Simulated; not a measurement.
# CH₄OSi: geometry relaxation (part 4 of 4)

CH₄OSi (disordered cell, 35 atoms in the cell); DFT LDA, scalar-relativistic, plane waves, PAW, no spin polarisation; cutoff 420 eV, 1×1×1 k-mesh, Fermi–Dirac smearing of 0.05 eV. It belongs to a series of runs on one base structure; here: start relaxed.

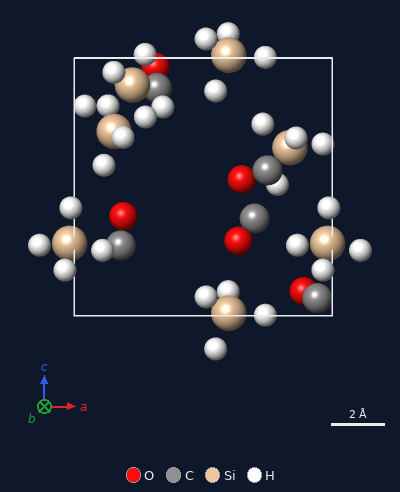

Figure 1. The geometry at step 13 of the log (spheres-only view of the cell of the calculation, along the b axis).

Trajectory as extended XYZ, continued
```
35
Lattice="9.9160 0.0000 0.0000 0.0000 9.9160 0.0000 0.0000 0.0000 9.9160" Properties=species:S:1:pos:R:3:forces:R:3 step=11 energy=-7331.01429 accepted=F
O     1.9638    3.9123    3.8572   -0.0355  -0.0020  -0.1565
C     1.6844    3.8411    2.7670    0.0453   0.0117   0.1502
O     8.7730    4.2088   10.7442    0.2758  -0.4467  -0.1128
C     9.3505    3.2664   10.4948   -0.2681   0.4336   0.1315
O     6.2619    5.2377    2.9287    0.0892   0.0557   0.1183
C     6.8896    5.6193    3.7837   -0.0727  -0.0652  -0.1239
O     6.3924    1.5708    5.2383    0.6258  -0.2144   0.2198
C     7.4015    1.2001    5.5947   -0.6070   0.2244  -0.2190
O     3.1378    9.4331    9.5361    0.4365  -4.8221  -3.5065
C     3.2271    8.4805    8.8267   -0.4399   4.8352   3.4701
Si    2.2534    5.3898    8.8697   -0.0075  -0.0401   0.0211
H     2.7656    6.2035   10.0163   -0.0295  -0.0440   0.0058
H     1.5288    4.1901    9.4046    0.0235   0.0126  -0.0377
H     1.3138    6.2217    8.0557    0.0110  -0.0145   0.0237
H     3.4017    4.9384    8.0253   -0.0203   0.0362   0.0237
Si    9.7553    0.5441    2.7736   -0.0080   0.0204  -0.0105
H     9.5805   -0.5482    1.7699   -0.0056   0.0217   0.0064
H     8.6105    1.5032    2.6615    0.0108  -0.0093   0.0154
H     9.7780   -0.0331    4.1533    0.0040   0.0061  -0.0091
H    11.0339    1.2707    2.5069   -0.0210   0.0084   0.0038
Si    8.2620    8.3206    6.4612    0.0149   0.0051   0.0213
H     7.2182    8.8970    7.3649    0.0137  -0.0058  -0.0120
H     8.4972    6.8908    6.8351    0.0017   0.0128  -0.0045
H     7.7865    8.3852    5.0460   -0.0006   0.0039   0.0038
H     9.5330    9.0946    6.6028   -0.0108  -0.0079  -0.0028
Si    5.9598    2.0332    0.1152   -0.0050  -0.0123  -0.0050
H     5.9361    3.2801    0.9385    0.0037  -0.0092  -0.0080
H     5.0896    0.9949    0.7405    0.0033   0.0028  -0.0021
H     5.4615    2.3316   -1.2630    0.0007  -0.0037   0.0080
H     7.3683    1.5314    0.0411   -0.0143   0.0045  -0.0043
Si    1.5530    1.4812    7.1119    0.0203  -0.0226   0.0279
H     1.8774    0.0379    6.8830   -0.0112   0.0309  -0.0128
H     0.4141    1.5906    8.0737    0.0083  -0.0025  -0.0092
H     2.7574    2.1631    7.6843   -0.0191  -0.0013  -0.0175
H     1.1894    2.1184    5.8096   -0.0121  -0.0022   0.0029
35
Lattice="9.9160 0.0000 0.0000 0.0000 9.9160 0.0000 0.0000 0.0000 9.9160" Properties=species:S:1:pos:R:3:forces:R:3 step=12 energy=-7331.23175
O     1.9163    3.9672    3.8350   -0.0839  -0.0659  -0.5570
C     1.7502    3.8293    2.7244    0.0989   0.0752   0.5548
O     8.7661    4.1806   10.8601    0.2419  -0.3475  -0.0786
C     9.3660    3.2497   10.6245   -0.2337   0.3438   0.0597
O     6.3086    5.1793    2.8814    0.1896   0.1361   0.2835
C     6.8980    5.5885    3.7530   -0.1733  -0.1416  -0.2838
O     6.4178    1.6202    5.2405    0.7134  -0.3133   0.2503
C     7.4053    1.1848    5.5876   -0.6875   0.3349  -0.2449
O     3.1297    9.2557    9.6203    0.0332  -0.2025  -0.3091
C     3.2278    8.5808    8.7188   -0.0542   0.1853   0.3083
Si    2.2505    5.3731    8.8778    0.0041  -0.0432   0.0236
H     2.7486    6.1699   10.0459   -0.0324  -0.0533  -0.0564
H     1.5286    4.1565    9.3863    0.0462   0.0683  -0.0466
H     1.3100    6.2142    8.0724    0.0226  -0.0275   0.0266
H     3.4092    4.9465    8.0308   -0.0576   0.0320   0.0477
Si    9.7446    0.5679    2.7734   -0.0064   0.0188   0.0051
H     9.5665   -0.5169    1.7612   -0.0060   0.0319   0.0110
H     8.5964    1.5260    2.6756    0.0187  -0.0295   0.0272
H     9.7770   -0.0195    4.1496    0.0018   0.0060  -0.0234
H    11.0196    1.3012    2.5052   -0.0261   0.0051   0.0089
Si    8.2875    8.3294    6.4663   -0.0105   0.0087   0.0065
H     7.2445    8.9057    7.3721    0.0220  -0.0152  -0.0146
H     8.5216    6.8978    6.8364    0.0056   0.0199  -0.0014
H     7.8093    8.3985    5.0514    0.0064  -0.0070   0.0165
H     9.5591    9.1031    6.6076   -0.0173  -0.0126  -0.0054
Si    5.9435    2.0212    0.1128    0.0126  -0.0025  -0.0091
H     5.9237    3.2661    0.9401   -0.0022  -0.0240  -0.0171
H     5.0712    0.9817    0.7351    0.0071   0.0053  -0.0041
H     5.4441    2.3228   -1.2649    0.0020  -0.0034   0.0149
H     7.3516    1.5165    0.0348   -0.0274   0.0060  -0.0010
Si    1.5371    1.5036    7.0873    0.0167  -0.0138   0.0103
H     1.8712    0.0621    6.8547   -0.0053   0.0382   0.0126
H     0.4039    1.6044    8.0583    0.0204  -0.0014  -0.0182
H     2.7410    2.1950    7.6508   -0.0302  -0.0048  -0.0177
H     1.1606    2.1382    5.7862   -0.0094  -0.0067   0.0208
35
Lattice="9.9160 0.0000 0.0000 0.0000 9.9160 0.0000 0.0000 0.0000 9.9160" Properties=species:S:1:pos:R:3:forces:R:3 step=13 energy=-7331.23602
O     1.8892    3.9747    3.8299   -0.0711  -0.0957  -0.8533
C     1.7915    3.8348    2.7088    0.0815   0.1023   0.8489
O     8.8212    4.2018   10.8615    0.3403  -0.6557  -0.1709
C     9.3435    3.2299   10.5957   -0.3321   0.6455   0.1703
O     6.3144    5.1839    2.8848    0.1367   0.0868   0.1887
C     6.9387    5.5686    3.7419   -0.1192  -0.0935  -0.1909
O     6.4439    1.6254    5.2483    0.1798  -0.0641   0.0636
C     7.4355    1.2147    5.5966   -0.1609   0.0771  -0.0569
O     3.1283    9.2994    9.5759    0.0520  -0.8725  -0.8787
C     3.1824    8.5059    8.7617   -0.0645   0.8664   0.8659
Si    2.2397    5.3627    8.8756   -0.0080  -0.0160   0.0106
H     2.7268    6.1477   10.0532   -0.0263  -0.0363  -0.0132
H     1.5237    4.1385    9.3647    0.0290   0.0217  -0.0331
H     1.2989    6.2063    8.0756    0.0068  -0.0217   0.0176
H     3.4047    4.9548    8.0323   -0.0270   0.0217   0.0233
Si    9.7385    0.5832    2.7865   -0.0168   0.0089   0.0028
H     9.5587   -0.4862    1.7590   -0.0031   0.0275   0.0071
H     8.5814    1.5316    2.7155    0.0135  -0.0147   0.0196
H     9.7871   -0.0252    4.1527    0.0063   0.0055  -0.0196
H    11.0045    1.3311    2.5182   -0.0175   0.0093   0.0050
Si    8.2912    8.3302    6.4676    0.0044   0.0032   0.0093
H     7.2495    8.9049    7.3744    0.0130  -0.0045  -0.0088
H     8.5304    6.9008    6.8402    0.0022   0.0104  -0.0016
H     7.8102    8.3945    5.0539    0.0019   0.0003   0.0079
H     9.5615    9.1057    6.6043   -0.0084  -0.0063  -0.0034
Si    5.9398    2.0118    0.1048    0.0015  -0.0081  -0.0067
H     5.9209    3.2554    0.9329   -0.0007  -0.0088  -0.0075
H     5.0694    0.9721    0.7284    0.0060   0.0044  -0.0024
H     5.4381    2.3155   -1.2709    0.0001  -0.0025   0.0070
H     7.3474    1.5084    0.0248   -0.0108   0.0048  -0.0029
Si    1.5341    1.5062    7.0907    0.0095  -0.0078   0.0102
H     1.8774    0.0672    6.8629   -0.0038   0.0217   0.0015
H     0.4053    1.6026    8.0658    0.0109  -0.0020  -0.0062
H     2.7348    2.2093    7.6443   -0.0172  -0.0016  -0.0126
H     1.1443    2.1332    5.7903   -0.0081  -0.0058   0.0089
35
Lattice="9.9160 0.0000 0.0000 0.0000 9.9160 0.0000 0.0000 0.0000 9.9160" Properties=species:S:1:pos:R:3:forces:R:3 step=14 energy=-7331.27148
O     1.9390    4.0230    3.8052   -0.0192  -0.0335  -0.2414
C     1.8354    3.8351    2.6971    0.0341   0.0525   0.2394
O     8.8651    4.1822   10.8455    0.0657  -0.1361  -0.0344
C     9.3794    3.2090   10.5913   -0.0737   0.1168   0.0409
O     6.3777    5.1473    2.8898    0.0654   0.0371   0.0829
C     7.0474    5.5116    3.7195   -0.0469  -0.0456  -0.0853
O     6.5109    1.6791    5.2837    0.0961  -0.0291   0.0375
C     7.4964    1.2512    5.6259   -0.0803   0.0404  -0.0243
O     3.0776    9.2299    9.5580    0.0076  -0.1362  -0.1336
C     3.1169    8.4406    8.7522   -0.0192   0.1266   0.1326
Si    2.1895    5.3239    8.8869    0.0245  -0.0061   0.0053
H     2.6148    6.0684   10.1137   -0.0196  -0.0260  -0.0190
H     1.5306    4.0425    9.2999    0.0087   0.0120  -0.0201
H     1.2206    6.1585    8.1134   -0.0051  -0.0156   0.0068
H     3.3867    5.0151    8.0466   -0.0291   0.0247   0.0247
Si    9.7235    0.6554    2.8091   -0.0107  -0.0034  -0.0110
H     9.5415   -0.3656    1.7335   -0.0005   0.0311   0.0114
H     8.5571    1.5940    2.7967    0.0048  -0.0074   0.0167
H     9.7954   -0.0146    4.1450    0.0011   0.0034  -0.0187
H    10.9766    1.4317    2.5626   -0.0116  -0.0010   0.0058
Si    8.3127    8.3388    6.4781    0.0019   0.0041   0.0015
H     7.2900    8.9261    7.3975    0.0079   0.0004  -0.0009
H     8.5398    6.9070    6.8475    0.0033   0.0045   0.0005
H     7.8139    8.4097    5.0710   -0.0006  -0.0004   0.0027
H     9.5929    9.0995    6.5960    0.0022  -0.0029   0.0009
Si    5.9338    1.9919    0.0792    0.0100  -0.0013  -0.0019
H     5.9168    3.2313    0.9127   -0.0030   0.0000   0.0006
H     5.0717    0.9472    0.7055    0.0025  -0.0034  -0.0026
H     5.4199    2.3014   -1.2900   -0.0002  -0.0038  -0.0029
H     7.3430    1.4957   -0.0128   -0.0083  -0.0021  -0.0061
Si    1.5140    1.5092    7.0794   -0.0029   0.0029  -0.0030
H     1.8901    0.0797    6.8507    0.0016   0.0040   0.0020
H     0.4021    1.5815    8.0754    0.0098  -0.0020  -0.0010
H     2.7052    2.2487    7.6042   -0.0128  -0.0039  -0.0153
H     1.0788    2.1149    5.7829   -0.0024   0.0003   0.0098
35
Lattice="9.9160 0.0000 0.0000 0.0000 9.9160 0.0000 0.0000 0.0000 9.9160" Properties=species:S:1:pos:R:3:forces:R:3 step=15 energy=-7331.27148
O     1.9390    4.0230    3.8052   -0.0192  -0.0335  -0.2418
C     1.8354    3.8351    2.6971    0.0342   0.0526   0.2398
O     8.8651    4.1822   10.8455    0.0662  -0.1372  -0.0347
C     9.3794    3.2090   10.5913   -0.0744   0.1181   0.0412
O     6.3777    5.1473    2.8898    0.0660   0.0373   0.0837
C     7.0474    5.5116    3.7195   -0.0480  -0.0460  -0.0866
O     6.5109    1.6791    5.2837    0.0973  -0.0296   0.0379
C     7.4964    1.2512    5.6259   -0.0820   0.0409  -0.0248
O     3.0776    9.2299    9.5580    0.0076  -0.1366  -0.1340
C     3.1169    8.4406    8.7522   -0.0191   0.1269   0.1329
Si    2.1895    5.3239    8.8869    0.0246  -0.0061   0.0052
H     2.6148    6.0684   10.1137   -0.0196  -0.0261  -0.0192
H     1.5306    4.0425    9.2999    0.0088   0.0117  -0.0201
H     1.2206    6.1585    8.1134   -0.0051  -0.0155   0.0068
H     3.3867    5.0151    8.0466   -0.0292   0.0249   0.0249
Si    9.7235    0.6554    2.8091   -0.0107  -0.0035  -0.0110
H     9.5415   -0.3656    1.7335   -0.0003   0.0313   0.0118
H     8.5571    1.5940    2.7967    0.0044  -0.0073   0.0167
H     9.7954   -0.0146    4.1450    0.0012   0.0031  -0.0190
H    10.9766    1.4317    2.5626   -0.0114  -0.0013   0.0057
Si    8.3127    8.3388    6.4781    0.0018   0.0040   0.0015
H     7.2900    8.9261    7.3975    0.0078   0.0003  -0.0010
H     8.5398    6.9070    6.8475    0.0032   0.0045   0.0005
H     7.8139    8.4097    5.0710   -0.0007  -0.0005   0.0028
H     9.5929    9.0995    6.5960    0.0023  -0.0030   0.0009
Si    5.9338    1.9919    0.0792    0.0099  -0.0013  -0.0019
H     5.9168    3.2313    0.9127   -0.0030  -0.0002   0.0005
H     5.0717    0.9472    0.7055    0.0025  -0.0034  -0.0025
H     5.4199    2.3014   -1.2900   -0.0003  -0.0037  -0.0030
H     7.3430    1.4957   -0.0128   -0.0083  -0.0021  -0.0060
Si    1.5140    1.5092    7.0794   -0.0028   0.0029  -0.0030
H     1.8901    0.0797    6.8507    0.0017   0.0040   0.0021
H     0.4021    1.5815    8.0754    0.0098  -0.0020  -0.0008
H     2.7052    2.2487    7.6042   -0.0129  -0.0040  -0.0154
H     1.0788    2.1149    5.7829   -0.0024   0.0004   0.0097
```

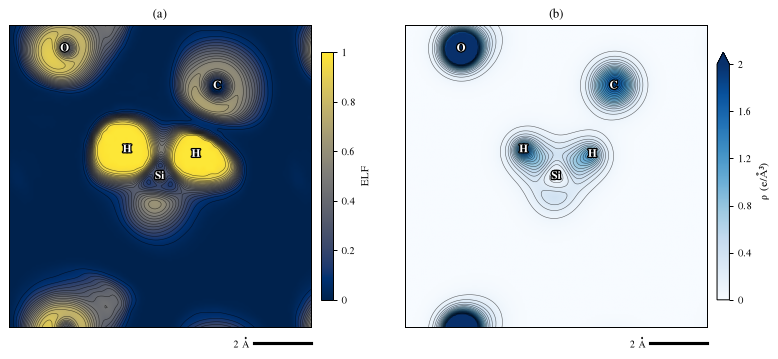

Figure 2. (a) ELF; (b) valence electron density on the (001) plane of the calculation cell. Atoms in the plane: C, O, Si and H. Si–H (1.50 Å): ρ is about 0.73 e/Å³ halfway; the ELF is about 1 at the midpoint (a covalent bond by its length). The density dies away to nearly zero in the voids. The plotted fields are those of the smooth pseudo-waves, so they aren't physical inside the PAW spheres.

Results in brief

- outcome: converged
- electrons treated: 90
- free energy: −7331.2715 eV
- Fermi energy: −2.778 eV
- gap on the k-point mesh: 5.29 eV
- final volume: 975.00 Å³
- largest force (length of the vector) at the end: 0.248 eV/Å
- wall time: 45 s
- peak memory: 0.65 GiB

Remarks

The program warns: the exchange-correlation potential is rough where the density is thin. The k-point mesh may be coarse for a cell of this size, so the results may not be converged.

Hardware used: one thread of Intel Xeon 6975P-C (Granite Rapids). The host was shared, and the program was a development build.
